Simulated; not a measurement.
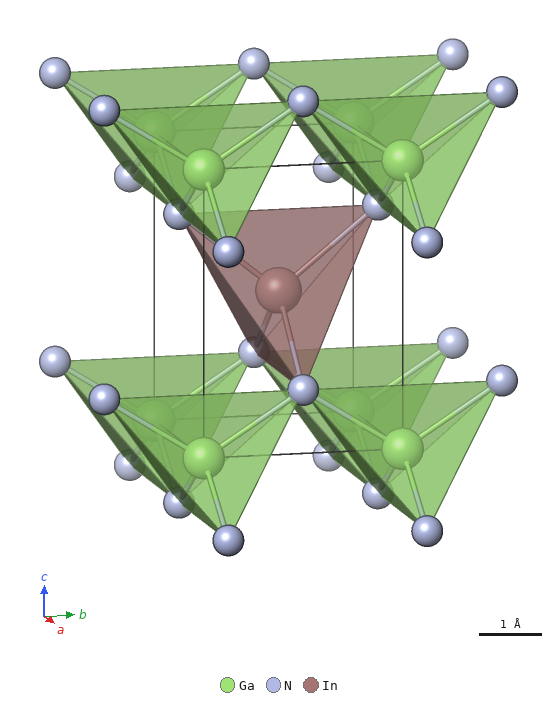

The structure (polyhedral view of the cell of the calculation, seen slightly off an axis; polyhedra are completed across the faces of the cell). An atom can appear more than once, as a periodic image.

Single-point calculation of InGaN$_{2}$

System: InGaN$_{2}$ (4 atoms in the cell).
Method: DFT, PBE, plane waves, PAW, no spin polarisation.

The structure was built on a prototype by a generator; it need not be a known phase. The geometry comes from this level: r2SCAN.

**Input**
```yaml
crystal:
  lattice:
    - [3.3400057005, 0.0, 0.0]
    - [0.0, 3.3400057005, 0.0]
    - [0.0, 0.0, 4.7917794326]
  atoms:
    - { symbol: Ga, position: [0.0, 0.0, 0.0] }
    - { symbol: "N", position: [0.0, 0.5, 0.2198823694] }
    - { symbol: In, position: [0.5, 0.5, 0.5] }
    - { symbol: "N", position: [0.5, 0.0, 0.7801176306] }
kpoints:
  mp_grid: { grid: [6, 6, 4] }
hamiltonian:
  xc: pbe
scf:
  occupations: { method: fixed }
  n_extra_bands: 5
output:
  forces: true
  stress: true
  eigenvalues: true
  write_density: true
  write_potential: true
  elf: true
  volumetric_format: npy
```

Launched with:
```bash
dft run input.yaml --threads 4 --pin off --max-ram 3686MiB --backend cpu --events-out ev --progress --plain --runs-dir out
```

**Log**
```
scf.n_extra_bands = 5 over 18 filled bands (N_el = 36.0): the run solves 23 bands
Engine: dft, aarch64-unknown-linux-gnu
Pseudopotentials: kind: paw
Pseudopotential: Ga, paw, valence charge 13, recommended cutoff 420 eV (normal), Ga.paw
Pseudopotential: N, paw, valence charge 5, recommended cutoff 420 eV (normal), N.paw
Pseudopotential: In, paw, valence charge 13, recommended cutoff 420 eV (normal), In.paw
Functional definition: PBE
  parameter kappa = 0.804
  parameter beta = 0.06672455060314922
  exchange = pbe_x(kappa = kappa, mu = beta*pi^2/3)
  correlation = pbe_c(beta = beta)
Crystal: 4 atoms, lattice volume = 53.455 Å³
Basis set: ecut = 420 eV, 1057 PW (Γ), exchange–correlation on 48×48×72 points (8 copies of the dense FFT grid, shifted against one another)
Bands: 23, of which v1, the nominal top of the filled ones, is band 18 counted from 1 (17 counted from 0)
Symmetry: 8 space group operations
Space group: P-4m2 (ITA 115), of the structure as read, at distance tolerance 3.8e-5 Å
k-points: 30 of 144 (time reversal used)
Non-local potential: Ga, projectors of the file, l = 0: 2, l = 1: 2, l = 2: 3, l = 3: 1
Non-local potential: N, projectors of the file, l = 0: 2, l = 1: 2, l = 2: 1
Non-local potential: In, projectors of the file, l = 0: 2, l = 1: 2, l = 2: 2, l = 3: 2
PAW form: soft (Blöchl's): semilocal exchange-correlation on the pseudo side does not see the compensation charge
PAW one-centre angular grid: Ga, 590 points (default); XC on 64 Gauss nodes
PAW one-centre angular grid: N, 110 points (default); XC on 64 Gauss nodes
PAW one-centre angular grid: In, 590 points (default); XC on 64 Gauss nodes
Initial density: superposition of atomic densities (neutral atoms: chi_scale 0, normalization atom), corrected by the library's trained network
Initial wavefunctions: pseudopotential atomic-orbital guess
Functional: x = pbe(κ = 0.804, μ = 0.2195149727645171), c = pbe(β = 0.06672455060314922)
SCF iter   1: F=—  HF=-10149.288380 eV  |F-HF|=—  |Δ(HF+E_count)|=         —  Δρ=1.74e-3  dr2=1.69e-3  ethr=1.77e-3  ⟨swp⟩=4.8  Hψ=2450  notcnv=0  defer=83
preconditioner: auto → none  [insulator: Δε(μ)=0.310 eV  Ē_g=16.201 eV  n_scr=14 (ndim 8)  ℏωp=30.5 eV  f_vac=0.001  ε∞_Penn≈4.5]
SCF iter   2: F=—  HF=-10149.288622 eV  |F-HF|=—  |Δ(HF+E_count)|=   2.43e-4  Δρ=1.09e-3  dr2=5.28e-4  ethr=4.69e-6  ⟨swp⟩=2.2  Hψ=1530  notcnv=0  defer=90
SCF iter   3: F=—  HF=-10149.288570 eV  |F-HF|=—  |Δ(HF+E_count)|=   5.25e-5  Δρ=3.96e-4  dr2=4.23e-5  ethr=1.47e-6  ⟨swp⟩=2.0  Hψ=904  notcnv=0  defer=90
SCF iter   4: F=—  HF=-10149.288691 eV  |F-HF|=—  |Δ(HF+E_count)|=   1.21e-4  Δρ=1.05e-4  dr2=3.35e-6  ethr=1.18e-7  ⟨swp⟩=2.8  Hψ=1202  notcnv=0  defer=52
SCF iter   5: F=—  HF=-10149.288696 eV  |F-HF|=—  |Δ(HF+E_count)|=   5.42e-6  Δρ=3.33e-5  dr2=3.92e-7  ethr=9.30e-9  ⟨swp⟩=2.0  Hψ=1160  notcnv=0  defer=71
SCF iter   6: F=-10149.288697 eV  HF=-10149.288697 eV  |F-HF|=1.52e-8  |Δ(HF+E_count)|=   3.06e-7  Δρ=7.08e-6  dr2=1.39e-8  ethr=2.78e-10  ⟨swp⟩=13.2  Hψ=5453  notcnv=0
SCF 1 converged in 6 iterations: F = -10149.288697 eV  dr2 = 1.39e-8
  Residual-converged pass: ⟨swp⟩=1.0  Hψ=811  notcnv=0  max |occ|·‖R‖ = 7.0e-9 eV (tolerance 1.0e-8 eV)  dr2=1.39e-8  dr2_onsite=1.91e-8  max |Δocc| = 0.0e0
  greatest PAW one-centre occupation: 0.995 electrons in one spin orbital (limit 2), on the Ga atom at site 0 (counted from 0), in its partial waves of l = 2
SCF converged after 6 iterations
Free energy (F): -10149.288697 eV
Harris-Foulkes:  -10149.288697 eV  (|F-HF|=1.52e-8)
Internal energy: -10149.288697 eV  (E = F + TS)
E sigma→0 (E₀):  -10149.288697 eV
Fermi energy:    9.777059 eV
--- Per-component energies (eV) ---
  E_band       = -4.524585
  E_kinetic    = 620.652710
  E_local      = -3241.260398  (includes V_loc(G=0)·N_el)
  E_nonlocal   = 889.548124
  E_hartree    = 1399.963301
  E_xc         = -403.132546
  E_vxc        = -308.678350  (∫ρ·V_xc dr)
  E_paw        = -6405.657751  (= ΣΔE_a)
  E_vpaw       = -764.711816  (= ΣTr[D̂ρ^β])
  E_aug_tail   = 0.000129  (compensation charges beyond the density's cutoff)
  E_ewald      = -3009.402266
  E_smearing   = -0.000000  (= −TS)
  E_closure    = -0.000000  (closes the sum)
  Σ components = -10149.288697   (vs F -10149.288697, Δ=0.00e0)
--- Forces (eV/Å), atoms counted from 1 ---
  atom   1  Ga    -0.00000000     0.00000000     0.00000000
  atom   2  N      0.00000000    -0.00000000     0.02303024
  atom   3  In    -0.00000000     0.00000000     0.00000000
  atom   4  N      0.00000000    -0.00000000    -0.02303024
  max |Σ_I F_I| component: 1.08e-16 eV/Å
--- Stress (GPa, compression-positive) ---
        4.881174       0.000000       0.000000
        0.000000       4.881174      -0.000000
        0.000000      -0.000000       4.776431
  P = ⅓ Tr σ = 4.8463 GPa (48.463 kbar)
--- Band table (eV; the first three rows and the last of 30) ---
  k-point 0: bands = ["-5.5585", "-5.1701", "-3.8308", "-3.8306", "-3.8306", "-3.7417", "-3.5383", "-3.4077", "-3.3955", "-3.3955", "-3.2677", "-1.5933", "4.0721", "7.1414", "7.1414", "9.4183", "9.7771", "9.7771", "10.1000", "13.1308", "15.9506", "19.5719", "19.5719"]
  k-point 1: bands = ["-5.4852", "-5.1199", "-3.7999", "-3.7999", "-3.7768", "-3.6481", "-3.5350", "-3.4366", "-3.4366", "-3.4199", "-3.2711", "-2.1620", "4.8032", "7.4309", "7.4309", "7.9678", "9.3878", "9.3878", "11.7158", "13.3664", "15.9986", "18.3848", "19.8290"]
  k-point 2: bands = ["-5.4229", "-5.0529", "-3.7603", "-3.7603", "-3.7421", "-3.5316", "-3.4865", "-3.4865", "-3.4426", "-3.2746", "-3.1945", "-3.0191", "6.0192", "6.6207", "7.9105", "7.9105", "8.8123", "8.8123", "13.1385", "13.3888", "16.4256", "16.6906", "20.0257"]
  k-point 29: bands = ["-5.1696", "-5.1696", "-3.6758", "-3.6668", "-3.6435", "-3.6435", "-3.6093", "-3.5400", "-3.2452", "-3.2408", "-1.2427", "-1.2427", "3.6186", "5.4170", "6.4127", "6.4127", "6.4306", "6.5074", "15.3734", "15.3734", "16.6744", "17.6717", "18.6071"]
```

**File v_z.tsv**
```
# z_ang	v_es[eV]	v_tot[eV]
# format = dft-planar-average/11
# xc	pbe
# density_cutoff_ev	1680
# datasets	Ga=:simpson_from_first_knot:soft	N=:simpson_from_first_knot:soft	In=:simpson_from_first_knot:soft
# lattice	3.340005700	0.000000000	0.000000000
# lattice	0.000000000	3.340005700	0.000000000
# lattice	0.000000000	0.000000000	4.791779433
# sites	4
# site	31	0.000000000	0.000000000	0.000000000
# site	7	0.000000000	1.670002850	1.053627815
# site	49	1.670002850	1.670002850	2.395889716
# site	7	1.670002850	0.000000000	3.738151617
0.000000	6.311459e0	-4.324601e0
0.133105	6.352117e0	-4.287689e0
0.266210	6.475411e0	-4.184422e0
0.399315	6.422444e0	-4.281187e0
0.532420	6.023262e0	-4.720490e0
0.665525	5.500597e0	-5.266183e0
0.798630	5.108384e0	-5.684348e0
0.931735	4.941081e0	-5.856455e0
1.064840	5.007816e0	-5.746362e0
1.197945	5.410017e0	-5.260322e0
1.331050	6.095686e0	-4.463986e0
1.464155	6.634600e0	-3.825320e0
1.597260	6.576029e0	-3.875043e0
1.730365	5.805413e0	-4.808828e0
1.863470	4.461795e0	-6.466831e0
1.996575	3.045164e0	-8.247958e0
2.129680	1.956611e0	-9.650457e0
2.262785	1.285870e0	-1.051780e1
2.395890	1.066329e0	-1.080182e1
2.528995	1.285870e0	-1.051780e1
2.662100	1.956611e0	-9.650457e0
2.795205	3.045164e0	-8.247958e0
2.928310	4.461795e0	-6.466831e0
3.061415	5.805413e0	-4.808828e0
3.194520	6.576029e0	-3.875043e0
3.327625	6.634600e0	-3.825320e0
3.460730	6.095686e0	-4.463986e0
3.593835	5.410017e0	-5.260322e0
3.726940	5.007816e0	-5.746362e0
3.860045	4.941081e0	-5.856455e0
3.993150	5.108384e0	-5.684348e0
4.126255	5.500597e0	-5.266183e0
4.259359	6.023262e0	-4.720490e0
4.392464	6.422444e0	-4.281187e0
4.525569	6.475411e0	-4.184422e0
4.658674	6.352117e0	-4.287689e0
```

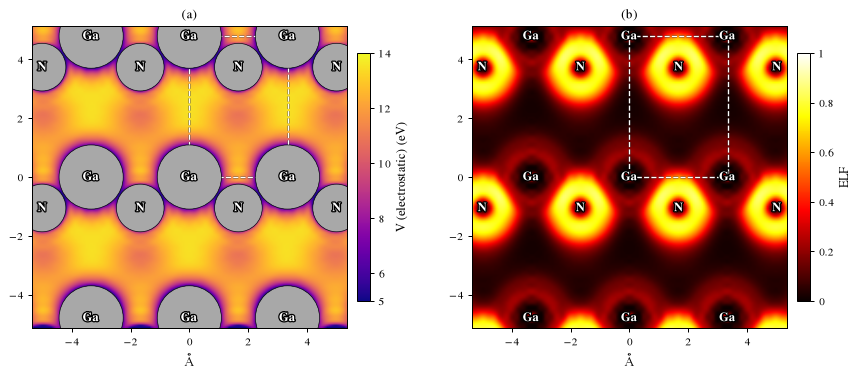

(a) electrostatic potential (local pseudopotential plus Hartree) felt by an electron; (b) ELF on the (010) plane of the conventional cell. Grey discs, where drawn, cover atomic cores. Ga–N (1.97 Å): the ELF is about 0.45 at the midpoint. Outside the cores the potential energy rises away from the atoms and is highest about 2.1 Å from the nearest atoms; outside the discs it spans about 8 eV, and its zero is arbitrary. Core electrons are frozen (PAW), so the fields are smoothed inside the atomic spheres.

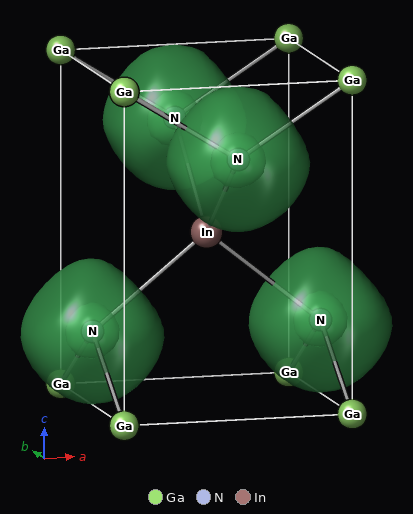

Isosurface of the electron localisation function at 0.6 (green), seen slightly off an axis. Only the valence region is drawn (cores and ρ < 0.01 e/Å³ removed). Sticks mark near contacts. The outline is the cell set on symmetry axes. Values along the shortest contacts: Ga–N (1.97 Å): the ELF is about 0.45 at the midpoint. In–N (2.14 Å): the ELF is about 0.25 at the midpoint.

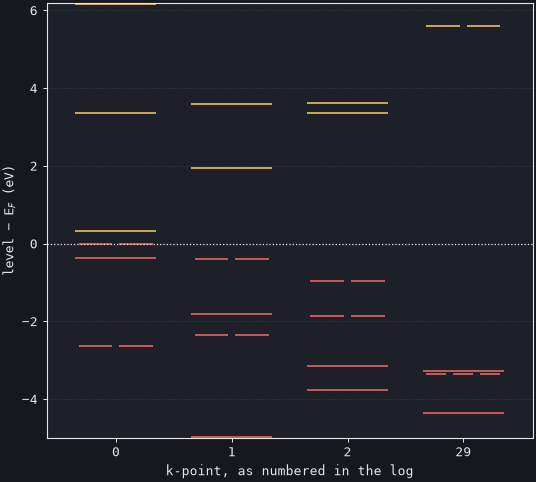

Kohn–Sham levels near the Fermi level (dotted) at the few k-points that the log prints; levels within 0.02 eV of each other stand side by side. Among these points the highest filled and lowest empty levels are 0.32 eV apart, which is the gap on the mesh.

**Key numbers**

| quantity | value |
| --- | --- |
| outcome | converged |
| space group (tolerance 0.01 Å) | P-4m2 (115) |
| electrons treated | 36 |
| free energy | −10149.2887 eV |
| Fermi energy | 9.777 eV |
| gap on the k-point mesh | 0.32 eV |
| pressure | 4.85 GPa |
| largest force (length of the vector) | 0.023 eV/Å |
| hardware | 4 threads of Arm Neoverse V1, 112 GiB of memory available, shared host |
| wall time | 1.7 s (CPU time 6 s) |
| peak memory | 0.39 GiB |
